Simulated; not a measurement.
# Nb2COS MXene monolayer in a perpendicular field

Aim: how the Nb2COS MXene monolayer screens a field along its normal, and what the field does to its bands. A positive field points along +c.

Program: an electronic-structure code. Level of theory: plane-wave DFT, PBE-D3(BJ), built-in PAW. Results are calculated unless marked as measured.

### 1. Set-up

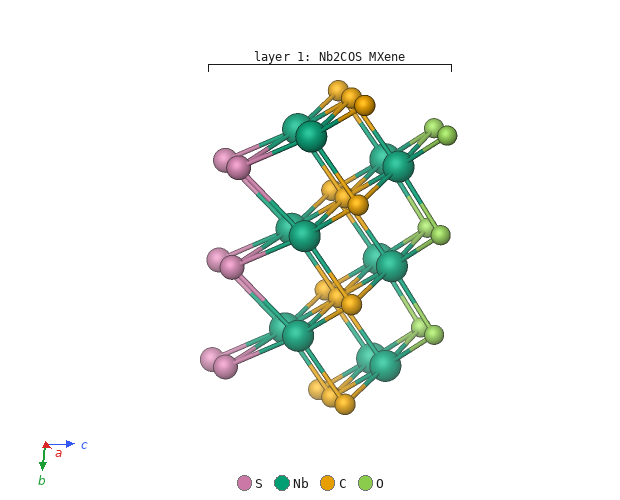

The starting structure, seen from the side, with the c axis across the page (sulfur pink, niobium teal, carbon orange, oxygen green). 2×3×1 cells are drawn. Some periodic images of atoms are drawn too.

The cell holds 5 atoms: 1 S, 2 Nb, 1 C and 1 O. Cell: a = 3.151 Å, b = 3.151 Å, c = 41.759 Å, α = 90.0°, β = 90.0°, γ = 120.0°. Vacuum lies along c.

### 2. Relaxing the slab

The starting cell is a guess, so the in-plane lattice and the atoms are relaxed first, with the slab cut off from its images along the normal.

input.yaml reads:

```yaml
crystal:
  lattice:
    - [3.150576, 0.0, 0.0]
    - [-1.575288, 2.7284788526, 0.0]
    - [0.0, 0.0, 41.758695257]
  atoms:
    - { symbol: S, position: [0.3333333333, 0.6666666667, 0.435837372] }
    - { symbol: Nb, position: [0.6666666667, 0.3333333333, 0.4778095303] }
    - { symbol: C, position: [0.0, 0.0, 0.5075789793] }
    - { symbol: Nb, position: [0.3333333333, 0.6666666667, 0.5373484284] }
    - { symbol: O, position: [0.6666666667, 0.3333333333, 0.564162628] }
  periodic: [true, true, false]
kpoints:
  mp_grid: { grid: [12, 12, 1] }
hamiltonian:
  xc: pbe
  dispersion: d3bj
scf:
  occupations: { method: fermi_dirac, width: 0.05 }
  convergence: { dr2_threshold: 1.0e-09 }
relax:
  f_tol: 0.004
  max_steps: 90
  cell: {}
output:
  write_potential: true
  write_density: true
  volumetric_format: npy
```

Started as:

```bash
$ dft run input.yaml --threads 2 --pin off --max-ram 3072MiB --backend cpu --events-out ev --progress --plain --runs-dir out
```

Numbers of over 12 decimals in the logs are rounded to 6 here.

Output:

```text
Warning: relax.cell: scf.convergence.dr2_threshold = 1e-9 eV is looser than the 2.11963634445e-10 eV advised for a relaxation that steers and ends on the stress (1e-10 eV for each atom of the cell: 5, times the square of relax.cell.stress_2d_tol = 0.05 N/m over 15.4 Å (the atoms' height at the walk's start and 5 Å past either face), 3.255e-2 GPa, over a crystal's default 0.05). What an SCF threshold leaves in a stress goes as its square root, and in the free energy as the threshold itself, and one threshold admits the most on a small cell: [figures from the program's tests cut] Set scf.convergence.dr2_threshold to 2.11963634445e-10 eV or tighter. [rest of the remark cut]
Engine: dft, x86_64-unknown-linux-gnu
Pseudopotentials: kind: paw
Pseudopotential: S, paw, valence charge 6, recommended cutoff 420 eV (normal), S.paw
Pseudopotential: Nb, paw, valence charge 13, recommended cutoff 420 eV (normal), Nb.paw
Pseudopotential: C, paw, valence charge 4, recommended cutoff 420 eV (normal), C.paw
Pseudopotential: O, paw, valence charge 6, recommended cutoff 420 eV (normal), O.paw
Functional definition: PBE
  parameter kappa = 0.804
  parameter beta = 0.066725
  exchange = pbe_x(kappa = kappa, mu = beta*pi^2/3)
  correlation = pbe_c(beta = beta)
Crystal: 5 atoms, lattice volume = 358.969 Å³
Basis set: ecut = 420 eV, 6931 PW (Γ), exchange–correlation on 48×48×576 points (8 copies of the dense FFT grid, shifted against one another)
Bands: 26, of which v1, the nominal top of the filled ones, is band 21 counted from 1 (20 counted from 0)
Symmetry: 6 space group operations
Space group: P3m1 (ITA 156), of the structure as read, at distance tolerance 7.1e-5 Å
k-points: 19 of 144 (time reversal used)
Non-local potential: S, projectors of the file, l = 0: 2, l = 1: 2, l = 2: 2
Non-local potential: Nb, projectors of the file, l = 0: 3, l = 1: 2, l = 2: 2, l = 3: 1
Non-local potential: C, projectors of the file, l = 0: 2, l = 1: 2, l = 2: 1
Non-local potential: O, projectors of the file, l = 0: 2, l = 1: 2, l = 2: 1
PAW form: soft (Blöchl's): semilocal exchange-correlation on the pseudo side does not see the compensation charge
PAW one-centre angular grid: S, 110 points (default); XC on 64 Gauss nodes
PAW one-centre angular grid: Nb, 590 points (default); XC on 64 Gauss nodes
PAW one-centre angular grid: C, 110 points (default); XC on 64 Gauss nodes
PAW one-centre angular grid: O, 110 points (default); XC on 64 Gauss nodes
Initial density: superposition of atomic densities (neutral atoms: chi_scale 0, normalization atom), corrected by the library's trained network
Initial wavefunctions: pseudopotential atomic-orbital guess
Functional: x = pbe(κ = 0.804, μ = 0.219515), c = pbe(β = 0.066725)
SCF iter   1: F=—  HF=-10830.323504 eV  |F-HF|=—  |Δ(HF+E_count)|=         —  Δρ=2.89e-3  dr2=1.19e-1  ethr=1.77e-3  ⟨swp⟩=13.3  Hψ=3904  notcnv=0
preconditioner: auto → LDOS  [metal: Δε(μ)=0.053 eV  Ē_g=8.167 eV  σ=0.050 eV  W_gap=0.25  n_scr=24 (ndim 8)  ℏωp=10.0 eV  f_vac=0.790  D(μ)=2.01/eV (n_scr^D=12)  β→1.0]
SCF iter   2: F=—  HF=-10830.321525 eV  |F-HF|=—  |Δ(HF+E_count)|=   1.98e-3  Δρ=1.35e-3  dr2=6.52e-3  ethr=2.84e-4  ⟨swp⟩=3.6  Hψ=1106  notcnv=0  defer=1
SCF iter   3: F=—  HF=-10830.320590 eV  |F-HF|=—  |Δ(HF+E_count)|=   9.35e-4  Δρ=5.63e-4  dr2=1.32e-3  ethr=1.55e-5  ⟨swp⟩=4.1  Hψ=1380  notcnv=0  defer=1
SCF iter   4: F=—  HF=-10830.320408 eV  |F-HF|=—  |Δ(HF+E_count)|=   1.81e-4  Δρ=1.18e-4  dr2=1.25e-4  ethr=3.14e-6  ⟨swp⟩=2.7  Hψ=915  notcnv=0  defer=1
SCF iter   5: F=—  HF=-10830.320407 eV  |F-HF|=—  |Δ(HF+E_count)|=   1.55e-6  Δρ=2.28e-5  dr2=2.92e-6  ethr=2.99e-7  ⟨swp⟩=2.9  Hψ=954  notcnv=0  defer=1
SCF iter   6: F=—  HF=-10830.320392 eV  |F-HF|=—  |Δ(HF+E_count)|=   1.53e-5  Δρ=4.73e-6  dr2=2.09e-7  ethr=6.96e-9  ⟨swp⟩=3.6  Hψ=1195  notcnv=0  defer=1
SCF iter   7: F=—  HF=-10830.320392 eV  |F-HF|=—  |Δ(HF+E_count)|=   1.43e-7  Δρ=1.26e-6  dr2=5.70e-9  ethr=4.99e-10  ⟨swp⟩=3.8  Hψ=1145  notcnv=0  defer=1
SCF iter   8: F=-10830.320392 eV  HF=-10830.320392 eV  |F-HF|=1.25e-8  |Δ(HF+E_count)|=   3.15e-8  Δρ=3.59e-7  dr2=9.18e-10  ethr=2.38e-12  ⟨swp⟩=14.6  Hψ=4938  notcnv=0
SCF 1 converged in 8 iterations: F = -10830.320392 eV  dr2 = 9.18e-10
  greatest PAW one-centre occupation: 0.998 electrons in one spin orbital (limit 2), on the Nb atom at site 3 (counted from 0), in its partial waves of l = 0
relax step   1: F+E_penalty+E_count = -10830.32039181 eV  Δ(F+E_penalty+E_count) = +0.000e0 eV  max|allowed force component| = 9.302e-1 eV/Å  Δτ_max = 0.0000 Å  P = -0.523 N/m  Ω = 358.969 Å³  fix = [c, alpha, beta]  reactions: c -0.000 N/m  (8 SCF iters, accepted)
Crystal: 5 atoms, lattice volume = 372.195 Å³
Basis set: ecut = 420 eV, 7399 PW (Γ), exchange–correlation on 48×48×576 points (8 copies of the dense FFT grid, shifted against one another)
Initial density: handed on by an earlier stage of this run
Initial wavefunctions: those handed on with the density
iter 1 solved again at ethr=4.64e-4 eV; its pass at ethr=3.10e-3 eV (dr2=1.95e-1 eV) is discarded
SCF iter   1: F=—  HF=-10830.359010 eV  |F-HF|=—  |Δ(HF+E_count)|=         —  Δρ=6.85e-3  dr2=1.98e-1  ethr=4.64e-4  ⟨swp⟩=2.3  Hψ=4908  notcnv=0
preconditioner: auto → LDOS  [metal: Δε(μ)=0.035 eV  Ē_g=8.236 eV  σ=0.050 eV  W_gap=0.17  n_scr=24 (ndim 8)  ℏωp=9.8 eV  f_vac=0.801  D(μ)=2.34/eV (n_scr^D=14)  β→1.0]
SCF iter   2: F=—  HF=-10830.324548 eV  |F-HF|=—  |Δ(HF+E_count)|=   3.45e-2  Δρ=3.35e-3  dr2=6.09e-2  ethr=4.64e-4  ⟨swp⟩=4.1  Hψ=1290  notcnv=0
SCF iter   3: F=—  HF=-10830.310595 eV  |F-HF|=—  |Δ(HF+E_count)|=   1.40e-2  Δρ=5.97e-4  dr2=3.13e-3  ethr=1.45e-4  ⟨swp⟩=3.1  Hψ=1116  notcnv=0
SCF iter   4: F=—  HF=-10830.310394 eV  |F-HF|=—  |Δ(HF+E_count)|=   2.01e-4  Δρ=2.00e-4  dr2=1.45e-4  ethr=7.45e-6  ⟨swp⟩=3.3  Hψ=1113  notcnv=0
SCF iter   5: F=—  HF=-10830.310379 eV  |F-HF|=—  |Δ(HF+E_count)|=   1.51e-5  Δρ=4.83e-5  dr2=1.99e-5  ethr=3.44e-7  ⟨swp⟩=3.2  Hψ=1120  notcnv=0
SCF iter   6: F=—  HF=-10830.310411 eV  |F-HF|=—  |Δ(HF+E_count)|=   3.20e-5  Δρ=1.88e-5  dr2=3.28e-6  ethr=4.75e-8  ⟨swp⟩=3.7  Hψ=1036  notcnv=0
SCF iter   7: F=—  HF=-10830.310413 eV  |F-HF|=—  |Δ(HF+E_count)|=   2.15e-6  Δρ=5.77e-6  dr2=4.97e-7  ethr=7.80e-9  ⟨swp⟩=3.6  Hψ=1061  notcnv=0
SCF iter   8: F=—  HF=-10830.310413 eV  |F-HF|=—  |Δ(HF+E_count)|=   1.47e-7  Δρ=1.65e-6  dr2=2.92e-8  ethr=1.18e-9  ⟨swp⟩=3.8  Hψ=1086  notcnv=0
SCF iter   9: F=—  HF=-10830.310413 eV  |F-HF|=—  |Δ(HF+E_count)|=   7.85e-9  Δρ=5.64e-7  dr2=2.16e-9  ethr=6.94e-11  ⟨swp⟩=3.8  Hψ=1220  notcnv=0
[...]
SCF iter   2: F=—  HF=-10830.345894 eV  |F-HF|=—  |Δ(HF+E_count)|=   1.17e-2  Δρ=2.17e-3  dr2=2.80e-2  ethr=3.51e-4  ⟨swp⟩=3.7  Hψ=1123  notcnv=0  defer=1
SCF iter   3: F=—  HF=-10830.341447 eV  |F-HF|=—  |Δ(HF+E_count)|=   4.45e-3  Δρ=1.00e-3  dr2=6.01e-3  ethr=6.66e-5  ⟨swp⟩=2.8  Hψ=1130  notcnv=0
SCF iter   4: F=—  HF=-10830.340199 eV  |F-HF|=—  |Δ(HF+E_count)|=   1.25e-3  Δρ=2.96e-4  dr2=6.04e-4  ethr=1.43e-5  ⟨swp⟩=3.9  Hψ=1215  notcnv=0
SCF iter   5: F=—  HF=-10830.340115 eV  |F-HF|=—  |Δ(HF+E_count)|=   8.37e-5  Δρ=9.03e-5  dr2=1.09e-4  ethr=1.44e-6  ⟨swp⟩=3.3  Hψ=1107  notcnv=0
SCF iter   6: F=—  HF=-10830.340106 eV  |F-HF|=—  |Δ(HF+E_count)|=   8.85e-6  Δρ=2.39e-5  dr2=4.68e-6  ethr=2.59e-7  ⟨swp⟩=3.3  Hψ=908  notcnv=0
SCF iter   7: F=—  HF=-10830.340111 eV  |F-HF|=—  |Δ(HF+E_count)|=   4.40e-6  Δρ=4.78e-6  dr2=9.26e-8  ethr=1.11e-8  ⟨swp⟩=3.4  Hψ=1177  notcnv=0
SCF iter   8: F=—  HF=-10830.340114 eV  |F-HF|=—  |Δ(HF+E_count)|=   3.49e-6  Δρ=1.15e-6  dr2=6.67e-9  ethr=2.20e-10  ⟨swp⟩=4.2  Hψ=1307  notcnv=0
SCF iter   9: F=-10830.340114 eV  HF=-10830.340114 eV  |F-HF|=1.15e-8  |Δ(HF+E_count)|=   5.15e-8  Δρ=2.93e-7  dr2=2.46e-10  ethr=2.38e-12  ⟨swp⟩=13.6  Hψ=4736  notcnv=0
SCF 3 converged in 9 iterations: F = -10830.340114 eV  dr2 = 2.46e-10
relax step   3: F+E_penalty+E_count = -10830.34011427 eV  Δ(F+E_penalty+E_count) = -1.972e-2 eV  max|allowed force component| = 1.355e0 eV/Å  Δτ_max = 0.0964 Å  P = +2.510 N/m  Ω = 360.664 Å³  energy of the carried Pulay correction = -5.257e-4 eV  fix = [c, alpha, beta]  reactions: c +0.000 N/m  (9 SCF iters, accepted)
[...]
relax step   4: F+E_penalty+E_count = -10830.39332994 eV  Δ(F+E_penalty+E_count) = -5.322e-2 eV  max|allowed force component| = 8.003e-2 eV/Å  Δτ_max = 0.0371 Å  P = -0.271 N/m  Ω = 364.498 Å³  energy of the carried Pulay correction = -1.706e-3 eV  fix = [c, alpha, beta]  reactions: c -0.000 N/m  (9 SCF iters, accepted)
[...]
relax step   5: F+E_penalty+E_count = -10830.39374057 eV  Δ(F+E_penalty+E_count) = -4.106e-4 eV  max|allowed force component| = 2.489e-2 eV/Å  Δτ_max = 0.0046 Å  P = +0.118 N/m  Ω = 363.960 Å³  energy of the carried Pulay correction = -1.541e-3 eV  fix = [c, alpha, beta]  reactions: c +0.000 N/m  (8 SCF iters, accepted)
[...]
relax step   6: F+E_penalty+E_count = -10830.39372711 eV  Δ(F+E_penalty+E_count) = +1.346e-5 eV  max|allowed force component| = 1.063e-3 eV/Å  Δτ_max = 0.0016 Å  P = +0.004 N/m  Ω = 364.202 Å³  energy of the carried Pulay correction = -1.615e-3 eV  fix = [c, alpha, beta]  reactions: c +0.000 N/m  (7 SCF iters, accepted)
Initial wavefunctions: pseudopotential atomic-orbital guess (no wavefunctions were taken with the density)
iter 1 solved again at ethr=2.31e-7 eV; its pass at ethr=3.10e-3 eV (dr2=9.69e-5 eV) is discarded
SCF iter   1: F=—  HF=-10830.395093 eV  |F-HF|=—  |Δ(HF+E_count)|=         —  Δρ=4.61e-5  dr2=8.66e-7  ethr=2.31e-7  ⟨swp⟩=6.7  Hψ=6513  notcnv=0
preconditioner: auto → LDOS  [metal: Δε(μ)=0.051 eV  Ē_g=8.243 eV  σ=0.050 eV  W_gap=0.25  n_scr=24 (ndim 8)  ℏωp=9.9 eV  f_vac=0.795  D(μ)=2.27/eV (n_scr^D=14)  β→1.0]
SCF iter   2: F=—  HF=-10830.395520 eV  |F-HF|=—  |Δ(HF+E_count)|=   4.27e-4  Δρ=1.41e-5  dr2=5.06e-7  ethr=2.06e-9  ⟨swp⟩=4.3  Hψ=1445  notcnv=0
SCF iter   3: F=—  HF=-10830.395517 eV  |F-HF|=—  |Δ(HF+E_count)|=   3.47e-6  Δρ=2.09e-6  dr2=2.53e-8  ethr=1.20e-9  ⟨swp⟩=2.9  Hψ=860  notcnv=0
SCF iter   4: F=—  HF=-10830.395520 eV  |F-HF|=—  |Δ(HF+E_count)|=   3.29e-6  Δρ=6.20e-7  dr2=1.50e-9  ethr=6.02e-11  ⟨swp⟩=3.6  Hψ=1138  notcnv=0
SCF iter   5: F=-10830.395520 eV  HF=-10830.395520 eV  |F-HF|=3.21e-8  |Δ(HF+E_count)|=   1.31e-7  Δρ=1.47e-7  dr2=2.12e-10  ethr=2.38e-12  ⟨swp⟩=17.1  Hψ=4978  notcnv=0
SCF 7 converged in 5 iterations: F = -10830.395520 eV  dr2 = 2.12e-10
relax step   7: F+E_penalty+E_count = -10830.39552001 eV  Δ(F+E_penalty+E_count) = -1.793e-3 eV  max|allowed force component| = 9.545e-4 eV/Å  Δτ_max = 0.0000 Å  P = +0.040 N/m  Ω = 364.202 Å³  fix = [c, alpha, beta]  reactions: c +0.000 N/m  stress off target by 3.96e-2 N/m on what of the cell is left free  SCF on the basis re-selected at this cell (its energy is not comparable with the rows above)  (5 SCF iters)
basis re-selected at this cell: Δ(F+E_penalty+E_count) = -1.793e-3 eV, ΔP = +0.036 N/m vs the last step (what re-selecting the basis moved, of the pressure what is left beyond the Pulay correction that the steps carried, after the strain that the cell walked since its last selection, with what the two solves' SCF thresholds leave and, on support functions, any second-order correction that the steps lacked; it is no m [...]
WARN: The output density's exchange-correlation potential varies sharply where the density is thin. Do not read a vacuum level from v_tot or v_xc, or from such a field of the output density. On a cell that repeats whose density bears no net charge and no dipole along the vacuum's axis use v_es (v_loc + v_h of the components); under efield.dipole_correction with no amplitude use v_es + v_field, which holds any externa [...]
SCF converged after 5 iterations
Free energy (F): -10830.395520 eV
Harris-Foulkes:  -10830.395520 eV  (|F-HF|=3.21e-8)
Internal energy: -10830.378304 eV  (E = F + TS)
E sigma→0 (E₀):  -10830.386912 eV
Entropy (-TS):   -0.017216 eV (-3.443 meV/atom)
Fermi energy:    -5.538693 eV
--- Per-component energies (eV) ---
  E_band       = -1004.571863
  E_kinetic    = 1161.646645
  E_local      = -155954.302431  (includes V_loc(G=0)·N_el)
  E_nonlocal   = 337.464551
  E_hartree    = 77189.994935
  E_xc         = -572.489385
  E_vxc        = -670.309750  (∫ρ·V_xc dr)
  E_paw        = -7001.883086  (= ΣΔE_a)
  E_vpaw       = -259.063497  (= ΣTr[D̂ρ^β])
  E_aug_tail   = 0.002449  (compensation charges beyond the density's cutoff)
  E_ewald      = 74010.778962
  E_disp       = -1.590945  (pairwise vdW)
  E_smearing   = -0.017216  (= −TS)
  E_closure    = 0.000000  (closes the sum)
  Σ components = -10830.395520   (vs F -10830.395520, Δ=0.00e0)
--- Forces (eV/Å), atoms counted from 1 ---
  atom   1  S      0.00000000     0.00000000    -0.00063440
  atom   2  Nb    -0.00000000     0.00000000    -0.00036899
  atom   3  C      0.00000000    -0.00000000     0.00095409
  atom   4  Nb     0.00000000     0.00000000    -0.00054128
  atom   5  O      0.00000000     0.00000000     0.00058838
  max |Σ_I F_I| component: 2.20e-6 eV/Å
--- 2D stress c σ (N/m, compression-positive) ---
        0.039618      -0.000000      -0.000000
       -0.000000       0.039618      -0.000000
       -0.000000      -0.000000       0.000000
  P = ½ c Tr σ = 0.0396 N/m
--- Band table (eV; the first three rows and the last of 19) ---
  k-point 0: bands = [... 17 lower, -7.8453, -6.3035, -6.3035, -5.9584, -5.9584, -5.7125, -4.2584, -4.2584, ... 1 higher]
  k-point 1: bands = [... 17 lower, -7.7676, -6.9979, -6.7438, -6.0968, -5.5088, -5.2298, -4.2349, -4.1382, ... 1 higher]
  k-point 2: bands = [... 17 lower, -8.4981, -7.3973, -7.0874, -6.5379, -5.1561, -4.7201, -4.1883, -3.6713, ... 1 higher]
  k-point 18: bands = [... 17 lower, -9.5494, -9.1009, -8.8811, -5.0246, -4.8024, -4.1294, -3.4691, -3.0223, ... 1 higher]
  the weakly bound empty levels are not read free of the cell's end (no_gap_told)
--- Relaxed structure (6 steps of the walk, 5 accepted, 1 SCFs on fresh bases) ---
  F+E_penalty+E_count = -10830.39552001 eV   max|allowed force component| = 9.545e-4 eV/Å   (the final SCF, on the basis selected at the relaxed cell)
  cell:  # Å, volume = 364.2016 Å³
    - [3.173454, 0, 0]
    - [-1.586727, 2.748292, 0]
    - [0, 0, 41.758695257]
  atoms:
    - { symbol: S, position: [0.333333, 0.666667, 0.438107] }
    - { symbol: Nb, position: [0.666667, 0.333333, 0.478031] }
    - { symbol: C, position: [-1.8765366509347534e-19, 0, 0.507502] }
    - { symbol: Nb, position: [0.333333, 0.666667, 0.536990] }
    - { symbol: O, position: [0.666667, 0.333333, 0.562107] }
```

The job ended after 49 s (2 threads of Intel Xeon Platinum 8375C at 2.90GHz (Ice Lake), shared host; peak memory 0.69 GiB).

The steps of the relaxation:

| step | energy less that of the first step (eV) | largest force component (eV/Å) | volume (Å³) |
| --- | --- | --- | --- |
| 1 | 0.0000 | 0.9302 | 358.97 |
| 2 | 0.0100 | 0.6459 | 372.20 |
| 3 | -0.0197 | 1.3551 | 360.66 |
| 4 | -0.0729 | 0.0800 | 364.50 |
| 5 | -0.0733 | 0.0249 | 363.96 |
| 6 | -0.0733 | 0.0011 | 364.20 |
| 7* | -0.0751 | 0.0010 | 364.20 |

Relaxation steps marked * repeat the geometry before them on a plane-wave basis chosen anew for their cell, so energy and pressure can jump there. Relaxation step 2 was tried and not accepted.

Forces are held to the 6 operations that the run works with; a distortion that breaks them can't arise in this run.

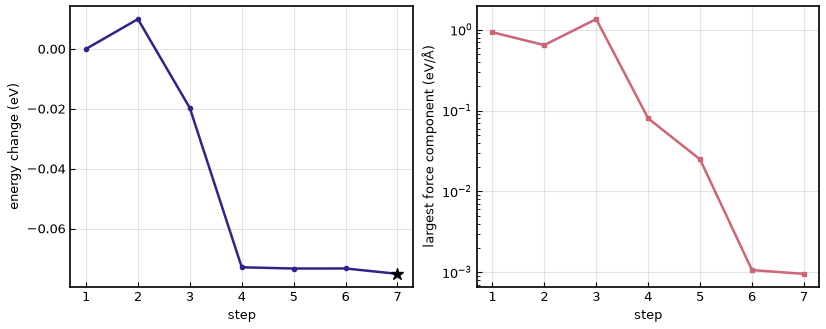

Energy and largest force along the relaxation. Stars mark steps on a basis chosen anew.

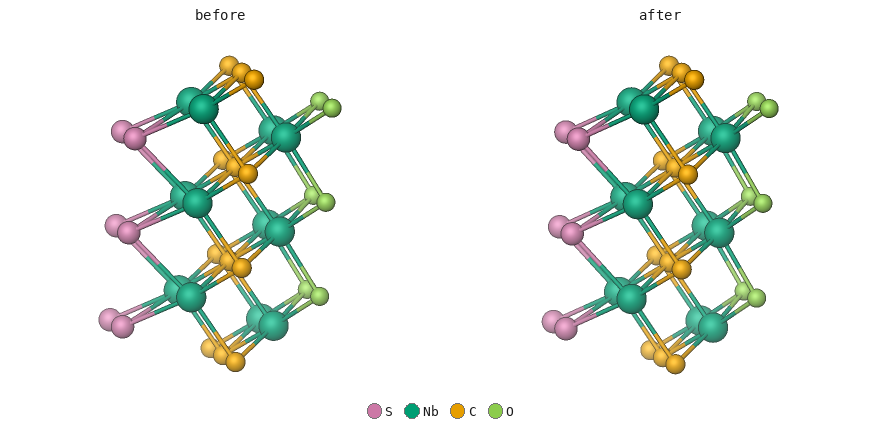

The structure before and after the relaxation, drawn at the same scale.

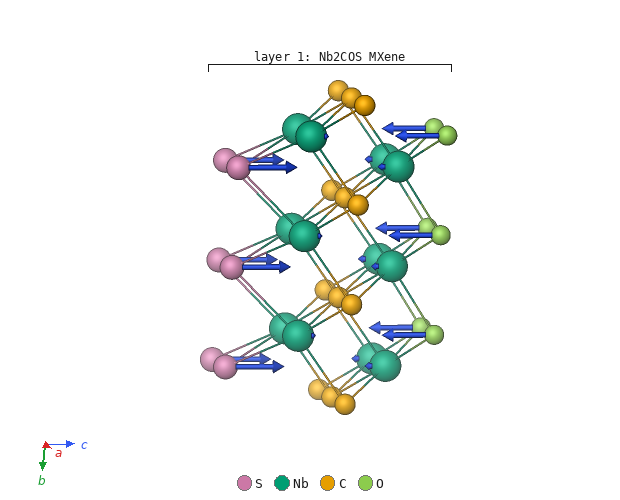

Displacements in the relaxation, exaggerated, measured against the changing cell; the longest in the cell stands for 0.09 Å. 2×3×1 cells are drawn. Some periodic images of atoms are drawn too.

| cell as run | before | after | change |
| --- | --- | --- | --- |
| a (Å) | 3.151 | 3.173 | +0.7 % |
| b (Å) | 3.151 | 3.173 | +0.7 % |

The atoms that moved most (Å, along periodic axes as changes of fractional coordinates times the final cell, across vacuum about the mean position):

| atom | dx | dy | dz | length |
| --- | --- | --- | --- | --- |
| S1 | 0.000 | 0.000 | 0.095 | 0.095 |
| O5 | 0.000 | 0.000 | -0.086 | 0.086 |
| Nb4 | 0.000 | 0.000 | -0.015 | 0.015 |
| Nb2 | 0.000 | 0.000 | 0.009 | 0.009 |

The relaxed structure:

```xyz
5
Lattice="3.1735 0.0000 0.0000 -1.5867 2.7483 0.0000 0.0000 0.0000 41.7587" Properties=species:S:1:pos:R:3
S     0.0000    1.8322   18.2948
Nb    1.5867    0.9161   19.9620
C     0.0000    0.0000   21.1926
Nb    0.0000    1.8322   22.4240
O     1.5867    0.9161   23.4728
```

This step gave:

```yaml
energy_at_zero_smearing: -10830.3869 eV
```

The lattice constant a goes from 3.151 to 3.173 Å.

(Part 1 of 2 ends here.)

[Logs are printed without paths, hosts, clocks, repeated set-up lines and the standing remarks that a program may print on its own settings, such as how far it seeks lower states.]

[Hosts, paths, dates, database ids (printed as entryN), source tags and the programs' standing remarks are cut or masked in the printed files.]

[Maps of the electrostatic potential energy from the program leave out the sawtooth potential of an applied field or a dipole correction, so their vacuum need not be flat; planar profiles and work functions include it.]
